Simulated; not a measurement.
# Simulated STM of Cu(111)-(2x1)-S, hcp site, part 2 of 3

Aim: Tersoff-Hamann images and vacuum spectra of Cu(111)-(2x1)-S, hcp site.

Plane-wave DFT, r2SCAN, built-in PAW (the session's first sound run).

So far, work function, upper face (eV): step 2 (relaxing the slab) 5.58.

## 3. Band densities for the images

This step: plane-wave DFT, r2SCAN, built-in PAW; Tersoff-Hamann images.

In the Tersoff-Hamann model the current follows the density of the states between the Fermi level and the bias, at the tip's place. That density is a faint tail, so the mesh is dense, empty bands are added and converged tightly, and narrow windows give the spectrum.

The input, input.yaml:

```yaml
crystal:
  lattice:
    - [5.1053109602, 0.0, 0.0]
    - [1.27632774, 2.2106644929, 0.0]
    - [0.0, 0.0, 25.1683128049]
  atoms:
    - { symbol: Cu, position: [0.0, 0.0, 0.3377262539] }
    - { symbol: Cu, position: [0.5, 0.0, 0.3377262539] }
    - { symbol: Cu, position: [0.16666667, 0.33333333, 0.420538101] }
    - { symbol: Cu, position: [0.66666667, 0.33333333, 0.420538101] }
    - { symbol: Cu, position: [0.3344479765, 0.6655520235, 0.5011959394] }
    - { symbol: Cu, position: [0.8311680101, 0.6688319899, 0.5016062042] }
    - { symbol: Cu, position: [-0.0071802982, 0.0071802982, 0.5813260594] }
    - { symbol: Cu, position: [0.5065635876, -0.0065635876, 0.58443314] }
    - { symbol: S, position: [0.2946548602, 0.7053451398, 0.6524499008] }
kpoints:
  mp_grid: { grid: [12, 30, 1] }
hamiltonian:
  xc: r2scan
scf:
  occupations: { method: fermi_dirac, width: 0.05 }
  convergence: { dr2_threshold: 1.0e-09 }
  n_extra_bands: 20
efield:
  axis: 3
  dipole_correction: true
  ramp_position: 0.97
  ramp_width: 0.06
output:
  band_densities:
    - { e_range: [-0.3, 0] }
    - { e_range: [-1.0, 0] }
    - { e_range: [-2.0, 0] }
    - { e_range: [0, 0.3] }
    - { e_range: [0, 1.0] }
    - { e_range: [0, 2.0] }
    - { e_range: [-2.0, -1.8] }
    - { e_range: [-1.8, -1.6] }
    - { e_range: [-1.6, -1.4] }
    - { e_range: [-1.4, -1.2] }
    - { e_range: [-1.2, -1.0] }
    - { e_range: [-1.0, -0.8] }
    - { e_range: [-0.8, -0.6] }
    - { e_range: [-0.6, -0.4] }
    - { e_range: [-0.4, -0.2] }
    - { e_range: [-0.2, 0.0] }
    - { e_range: [0.0, 0.2] }
    - { e_range: [0.2, 0.4] }
    - { e_range: [0.4, 0.6] }
    - { e_range: [0.6, 0.8] }
    - { e_range: [0.8, 1.0] }
    - { e_range: [1.0, 1.2] }
    - { e_range: [1.2, 1.4] }
    - { e_range: [1.4, 1.6] }
    - { e_range: [1.6, 1.8] }
    - { e_range: [1.8, 2.0] }
  band_residual_tolerance: 0.0001
  dos: { projected: true, e_range: [-5, 4] }
  write_potential: true
  write_density: true
  volumetric_format: npy
```

Run with:

```bash
> dft run input.yaml --threads 4 --pin off --max-ram 6144MiB --backend cpu --events-out ev --progress --plain --runs-dir out
```

Numbers of over 12 decimals in the logs are rounded to 6 here.

The program printed:

```text
Warning: crystal.symmetry: narrowed to the stabiliser of the k-point mesh — unitary ops 2 → 1; excluded 1 operation that carries a point of the 12×30×1 mesh (shift [0, 0, 0]) off the mesh (the run samples exactly the mesh kpoints.mp_grid names, as under crystal.symmetry.detect: false, and its converged state has the mesh's symmetry, not the crystal's; ε∞, the Born charges and the force constants of a linear response (`dielectric:` by the response, `phonons.method: dfpt`) are averaged over those of the crystal's operations that the state keeps within a tolerance, where `mesh_tensors`, `unaveraged_element` or `gamma_mean_max_change_ev_ang2` stands beside them; [rest of the remark cut]
[...]
Crystal: 9 atoms, lattice volume = 284.053 Å³
Basis set: ecut = 500 eV, 7255 PW (Γ), exchange–correlation on 160×80×768 points (64 copies of the dense FFT grid, shifted against one another)
Bands: 99, of which v1, the nominal top of the filled ones, is band 79 counted from 1 (78 counted from 0)
Symmetry: 1 space group operations
k-points: 182 of 360 (time reversal used)
[...]
SCF iter   1: F=—  HF=-53954.422193 eV  |F-HF|=—  |Δ(HF+E_count)|=         —  Δρ=2.49e-2  dr2=1.02e0  dr2_τ=1.41e-2  ethr=1.77e-3  p=-0.033 e·Å  D=-2.11e-2 V/Å  ΔV_dip=0.53 eV  dr2_dipole=2.38e-3  V_vac-E_F(+/−)=5.57/5.04 eV  ⟨swp⟩=7.8  Hψ=79790  notcnv=0  defer=1475
[...]
SCF iter  18: F=-53954.285698 eV  HF=-53954.285698 eV  |F-HF|=5.24e-10  |Δ(HF+E_count)|=  4.87e-10  Δρ=2.90e-7  dr2=6.28e-10  dr2_τ=1.47e-12  ethr=1.00e-12  p=-0.045 e·Å  D=-2.85e-2 V/Å  ΔV_dip=0.72 eV  dr2_dipole=1.71e-11  V_vac-E_F(+/−)=5.54/4.82 eV  ⟨swp⟩=8.1  Hψ=58477  notcnv=0
SCF 1 converged in 18 iterations: F = -53954.285698 eV  dr2 = 6.28e-10
[...]
WARN: The input density's exchange-correlation potential varies sharply where the density is thin. Do not read a vacuum level from v_tot or v_xc, or from such a field of the output density. On a cell that repeats whose density bears no net charge and no dipole along the vacuum's axis use v_es (v_loc + v_h of the components); under efield.dipole_correction with no amplitude use v_es + v_field, which holds any external [...]
SCF converged after 18 iterations
[...]
Free energy (F): -53954.285698 eV
[...]
Internal energy: -53954.261084 eV  (E = F + TS)
E sigma→0 (E₀):  -53954.273391 eV
Entropy (-TS):   -0.024615 eV (-2.735 meV/atom)
Fermi energy:    2.848110 eV
Dipole field:    D = -0.028526 V/Å  (p = -0.044780 e·Å, saw-weighted, corrected)
Work function:   Φ+ = 5.5358 eV   Φ− = 4.8178 eV
[...]
--- Band table (eV; the first three rows and the last of 182) ---
  k-point 0: bands = [... 75 lower, 1.2269, 1.4422, 1.4510, 2.0480, 2.5085, 3.3796, 3.9543, 4.3773, ... 16 higher]
  k-point 1: bands = [... 75 lower, 1.2102, 1.3948, 1.4605, 2.1389, 2.5587, 3.3545, 3.9700, 4.5661, ... 16 higher]
  k-point 2: bands = [... 75 lower, 1.1936, 1.3223, 1.4595, 2.3411, 2.6798, 3.3267, 4.1107, 4.9679, ... 16 higher]
  k-point 181: bands = [... 75 lower, 2.4584, 2.6196, 2.8877, 3.3534, 3.9167, 4.9820, 5.8467, 7.4465, ... 16 higher]
--- Band densities, each state counted as filled ---
  window                                       electrons  max residual (eV)  cut levels
  e_range: [-0.3, 0]                            0.800000             3.0e-6           0
  e_range: [-1, 0]                              3.461111             3.0e-6           0
  e_range: [-2, 0]                             20.172222             3.0e-6           0
  e_range: [0, 0.3]                             0.888889             7.8e-6           0
  e_range: [0, 1]                               2.644444             4.3e-5           0
  e_range: [0, 2]                               5.038889             4.3e-5           0
  e_range: [-2, -1.8]                           5.961111             1.4e-6           0
  e_range: [-1.8, -1.6]                         6.966667             2.4e-6           0
  e_range: [-1.6, -1.4]                         1.944444             2.7e-6           0
  e_range: [-1.4, -1.2]                         1.061111             2.6e-6           0
  e_range: [-1.2, -1]                           0.777778             2.3e-6           0
  e_range: [-1, -0.8]                           0.861111             2.4e-6           0
  e_range: [-0.8, -0.6]                         0.850000             2.8e-6           0
  e_range: [-0.6, -0.4]                         0.677778             2.9e-6           0
  e_range: [-0.4, -0.2]                         0.622222             2.9e-6           0
  e_range: [-0.2, 0]                            0.450000             3.0e-6           0
  e_range: [0, 0.2]                             0.700000             7.0e-6           0
  e_range: [0.2, 0.4]                           0.422222             7.8e-6           0
  e_range: [0.4, 0.6]                           0.600000             9.0e-6           0
  e_range: [0.6, 0.8]                           0.372222             5.5e-6           0
  e_range: [0.8, 1]                             0.550000             4.3e-5           0
  e_range: [1, 1.2]                             0.588889             6.9e-6           0
  e_range: [1.2, 1.4]                           0.472222             3.1e-5           0
  e_range: [1.4, 1.6]                           0.505556             2.8e-5           0
  e_range: [1.6, 1.8]                           0.472222             3.7e-5           0
  e_range: [1.8, 2]                             0.355556             3.3e-5           0
```

It took 9.2 min on 4 threads of Arm Neoverse V2, shared host; peak memory 4.4 GiB.

This step gave:

| Property | Result |
| --- | --- |
| energy at zero smearing | -53954.2734 eV |
| work function, upper face | 5.536 eV |
| work function, lower face | 4.818 eV |
| dipole along the normal | -0.04478 e·Å |
| decay constant at -0.3 V | 1.398 Å⁻¹ |
| decay constant at -1 V | 1.453 Å⁻¹ |
| decay constant at -2 V | 1.474 Å⁻¹ |
| decay constant at +0.3 V | 1.361 Å⁻¹ |
| decay constant at +1 V | 1.320 Å⁻¹ |
| decay constant at +2 V | 1.278 Å⁻¹ |
| step between the vacuum levels | 0.7180 eV |

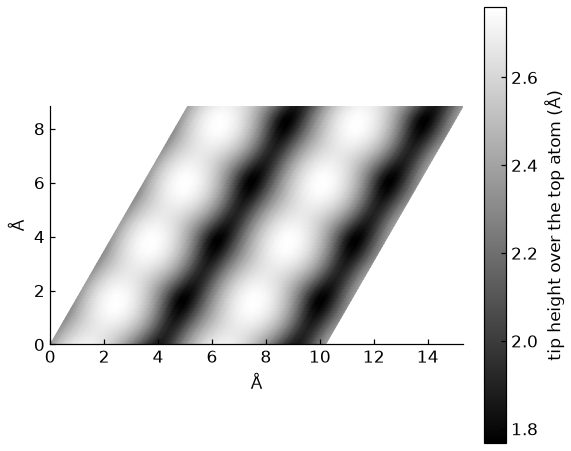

Tip height over the top atom over a1 and a2. Constant current at the density 4.214e-05 e/Å^3, sample bias +0.3 V. The cell is repeated, with its origin at the lower left corner.

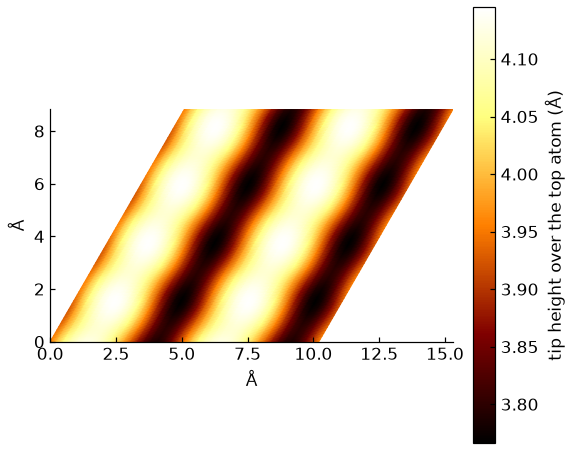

Tip height over the top atom over a1 and a2. Constant current at the density 2.136e-06 e/Å^3, sample bias +1 V. The cell is repeated, with its origin at the lower left corner.

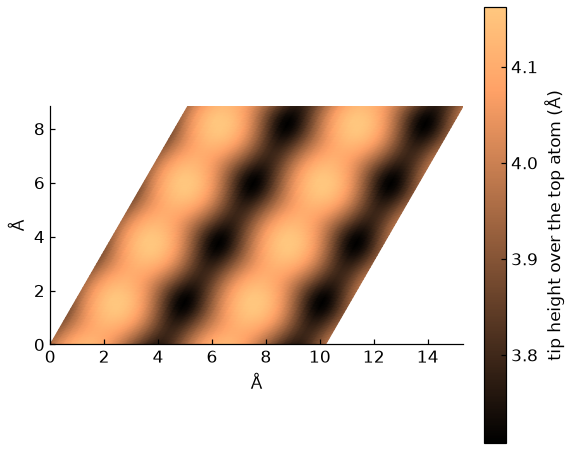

Tip height over the top atom over a1 and a2. Constant current at the density 1.478e-06 e/Å^3, sample bias -1 V. The cell is repeated, with its origin at the lower left corner.

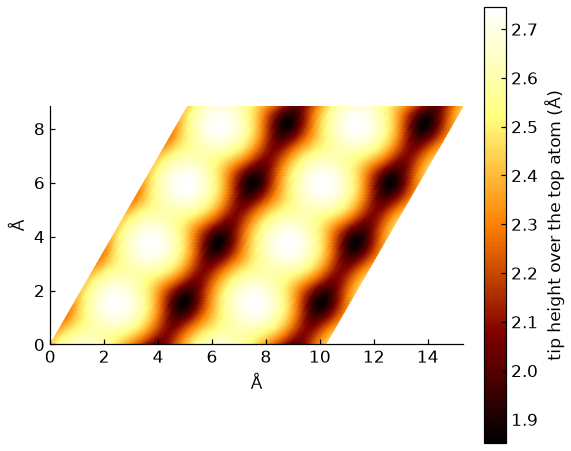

Tip height over the top atom over a1 and a2. Constant current at the density 2.348e-04 e/Å^3, sample bias -2 V. The cell is repeated, with its origin at the lower left corner.

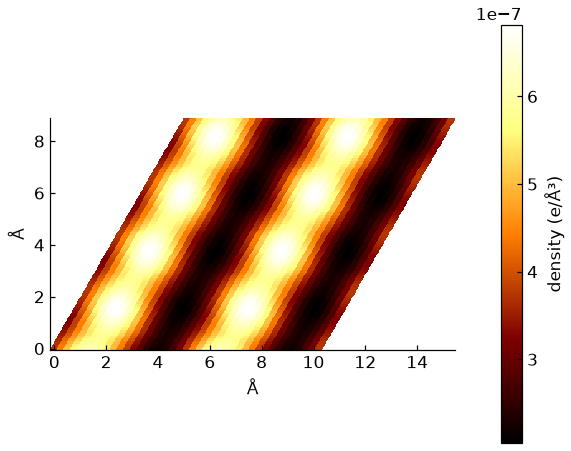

Density over a1 and a2. Constant height 4 Å over the top atom, sample bias -0.3 V. The cell is repeated, with its origin at the lower left corner.

Local density of states 4 A over the top atom against energy, zero at the Fermi level; values in e/(Å³ eV):

| energy (eV) | mean over the cell | over S (atom 9) | over Cu (atom 7) |
| --- | --- | --- | --- |
| -1.90 | 7.9e-7 | 1.2e-6 | 7.0e-7 |
| -1.70 | 8.8e-7 | 1.3e-6 | 8.1e-7 |
| -1.50 | 1.3e-6 | 2.0e-6 | 1.1e-6 |
| -1.30 | 1.5e-6 | 2.0e-6 | 1.4e-6 |
| -1.10 | 1.3e-6 | 2.0e-6 | 1.2e-6 |
| -0.90 | 1.9e-6 | 3.0e-6 | 1.7e-6 |
| -0.70 | 1.6e-6 | 2.6e-6 | 1.3e-6 |
| -0.50 | 1.3e-6 | 2.2e-6 | 1.2e-6 |
| -0.30 | 1.4e-6 | 2.3e-6 | 1.4e-6 |
| -0.10 | 1.2e-6 | 2.0e-6 | 1.0e-6 |
| 0.10 | 2.7e-6 | 4.4e-6 | 2.2e-6 |
| 0.30 | 2.1e-6 | 3.2e-6 | 1.9e-6 |
| 0.50 | 1.5e-6 | 2.2e-6 | 1.4e-6 |
| 0.70 | 1.5e-6 | 2.4e-6 | 1.5e-6 |
| 0.90 | 2.8e-6 | 3.8e-6 | 2.5e-6 |
| 1.10 | 2.5e-6 | 4.0e-6 | 2.3e-6 |
| 1.30 | 2.0e-6 | 3.0e-6 | 1.6e-6 |
| 1.50 | 2.1e-6 | 3.1e-6 | 2.0e-6 |
| 1.70 | 2.5e-6 | 3.2e-6 | 2.3e-6 |
| 1.90 | 1.5e-6 | 2.0e-6 | 1.5e-6 |

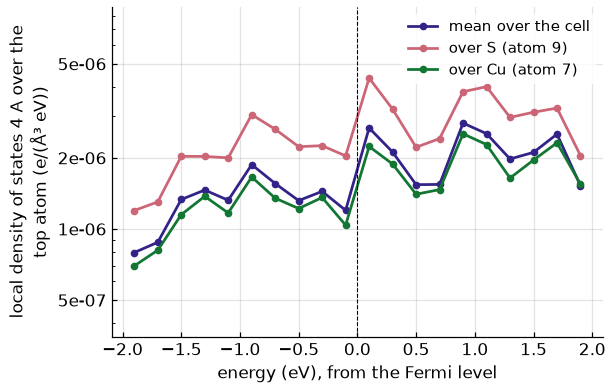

Local density of states 4 A over the top atom, plotted against energy.

States from 0 to 1 eV. Planar mean of the window's density against height over the top atom:

| height over the top atom (Å) | planar mean of the window's density (e/Å³) |
| --- | --- |
| 1.50 | 0.00174 |
| 1.75 | 8.9e-4 |
| 2.00 | 4.5e-4 |
| 2.25 | 2.3e-4 |
| 2.50 | 1.2e-4 |
| 2.75 | 6.0e-5 |
| 3.00 | 3.1e-5 |
| 3.25 | 1.6e-5 |
| 3.50 | 8.0e-6 |
| 3.75 | 4.1e-6 |
| 4.00 | 2.1e-6 |
| 4.25 | 1.1e-6 |
| 4.50 | 5.7e-7 |
| 4.75 | 3.0e-7 |
| 5.00 | 1.6e-7 |
| 5.25 | 8.2e-8 |
| 5.50 | 4.3e-8 |
| 5.75 | 2.2e-8 |
| 6.00 | 1.2e-8 |
| 6.25 | 6.2e-9 |
| 6.50 | 3.2e-9 |
| 6.75 | 1.6e-9 |
| 7.00 | 8.1e-10 |

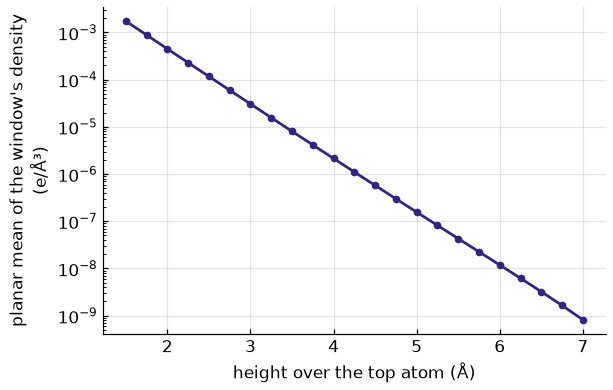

Planar mean of the window's density, plotted against height over the top atom.

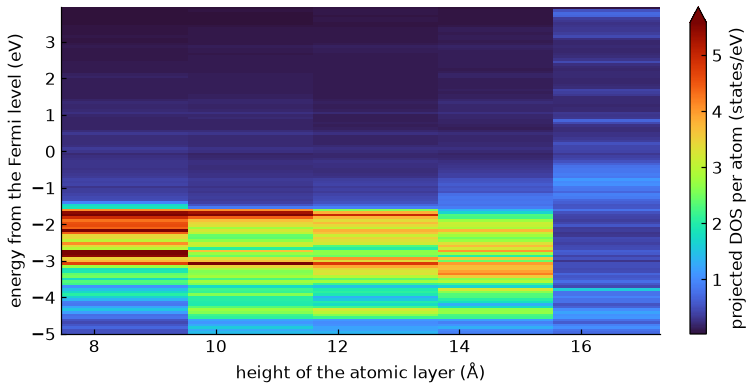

Projected DOS per atom over height of the atomic layer and energy from the Fermi level. Layers: Cu2 Cu2 Cu2 Cu2 S from below.

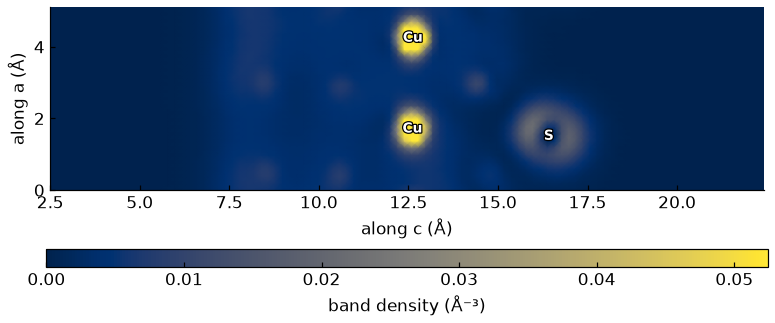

Band density in the ca plane at fractional y = 0.666, with atoms of Cu and S within 0.2 Å of it. The far vacuum is left out of the map.

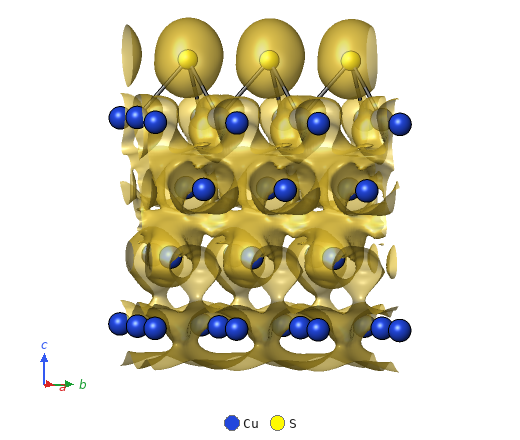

Surface of band density = 0.0046 Å⁻³, which holds about 70 % of the integral of its size. 1×3×1 cells are drawn. Bonds to atoms that aren't drawn are left out.

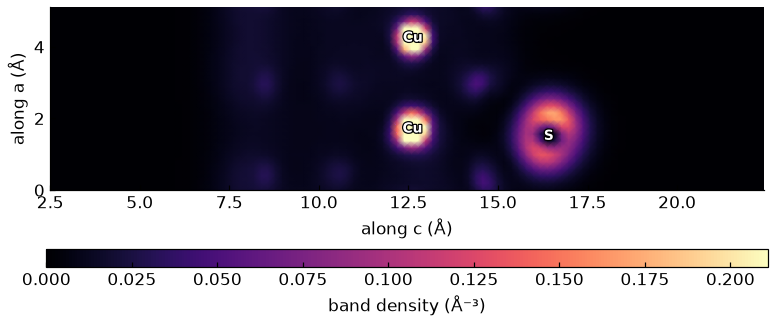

Band density in the ca plane at fractional y = 0.666, with atoms of Cu and S within 0.2 Å of it. The far vacuum is left out of the map.

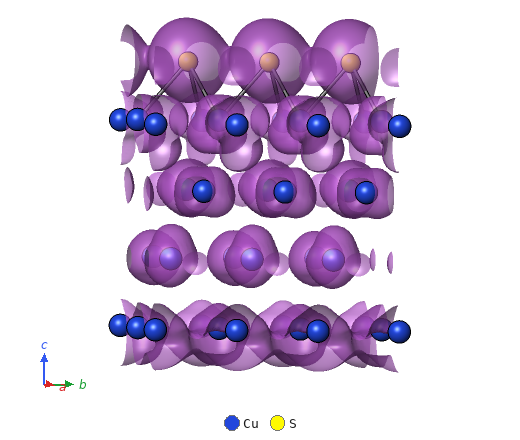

Surface of band density = 0.018 Å⁻³, which holds about 70 % of the integral of its size. 1×3×1 cells are drawn. Bonds to atoms that aren't drawn are left out.

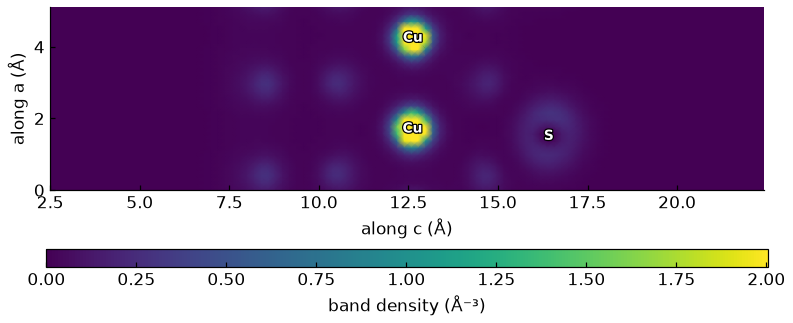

Band density in the ca plane at fractional y = 0.666, with atoms of Cu and S within 0.2 Å of it. The far vacuum is left out of the map.

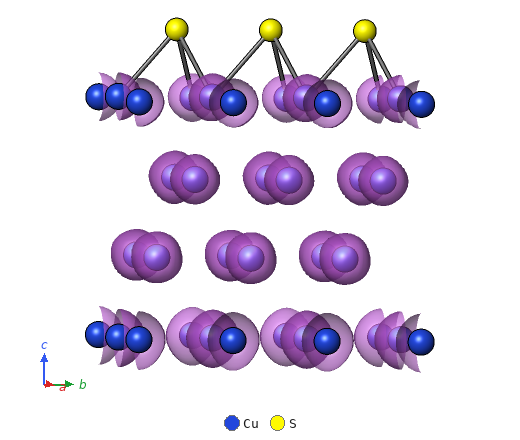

Surface of band density = 0.35 Å⁻³, which holds about 70 % of the integral of its size. 1×3×1 cells are drawn. Bonds to atoms that aren't drawn are left out.

By hand: a state at energy E under a flat barrier decays with κ = 0.512 √(barrier in eV) Å⁻¹. For the window at +0.3 V the mean barrier is 5.54 − (+0.15) = 5.39 eV, so κ = 1.19 Å⁻¹ for states at the zone centre; the fit gives 1.36 Å⁻¹. It is larger, as for states with momentum along the surface, which decay faster.

Over the biases and setpoints the corrugation runs from 0.36 to 1.1 Å.

[end of part 2 of 3]

[Logs are printed without paths, hosts, clocks, repeated set-up lines and the standing remarks that a program may print on its own settings, such as how far it seeks lower states.]

[Hosts, paths, dates, database ids (printed as entryN), source tags and the programs' standing remarks are cut or masked in the printed files.]
